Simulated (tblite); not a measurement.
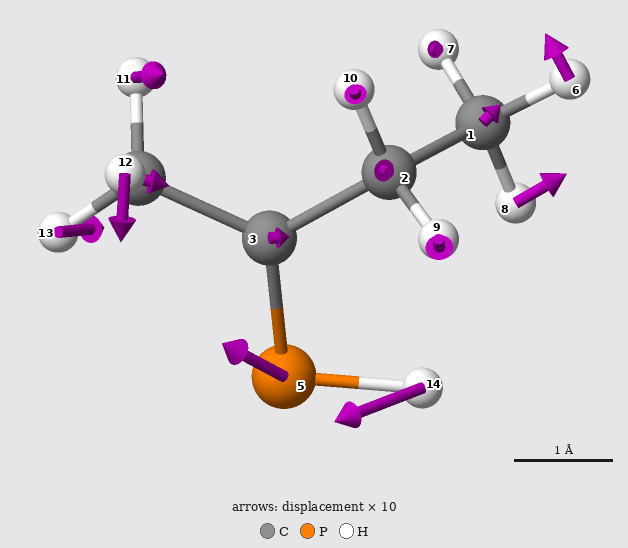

A relaxation of C4H9P. The starting structure is drawn; purple arrows show the displacements, 10 times their true length. The two geometries are superimposed by the best rigid fit.

A ball-and-stick model, seen from a free direction.

The calculation used GFN2-xTB geometry optimisation, dihedral held, gas phase in tblite. 

### Describe the change and its energy.

The largest move after the best rigid fit is that of an H atom, 0.12 Å. By element the largest moves are H 0.12 Å, P 0.09 Å, C 0.03 Å. Near-neighbour distances that change, for instance: C–P 1.753 → 1.682 Å, C–C 1.537 → 1.504 Å, H–P 1.421 → 1.403 Å, C–H 1.110 → 1.092 Å. Bond angles that change, for instance: C–C–P 121.9° → 125.1°, C–C–P 121.7° → 119.1°. The energy falls by 14.7 kJ/mol in 49 geometry steps. Cost: 0.36 s on 1 thread of Arm Neoverse V1, with other jobs on the host.
